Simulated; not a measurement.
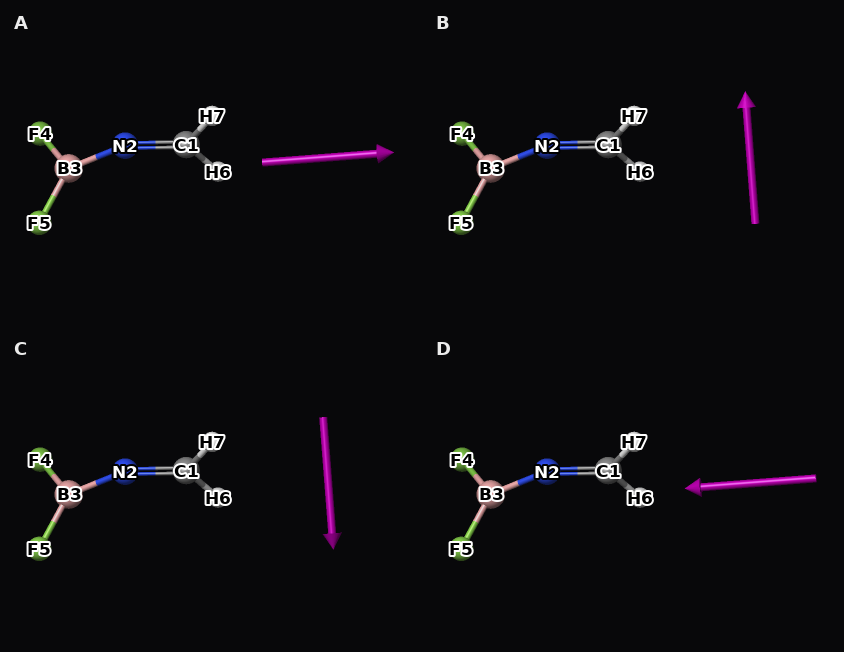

The same molecule four times, each with an arrow. Computed geometry: PBE-D4/def2-SVP optimisation. No frequency run is at hand to confirm it as a minimum. Method: RKS PBE-D4/def2-SVP.

> Which arrow points along the dipole moment, from the negative to the positive end?

A. The dipole moment is 2.71 D; it points from the side of F4, F5 to the side of H6, H7 (the outermost atoms at the two ends).

Time and hardware: the run behind this (7 atoms in its input) took 20 s of wall time on 2 threads of Arm Neoverse V2. The host was shared with other jobs. The program was a development build.
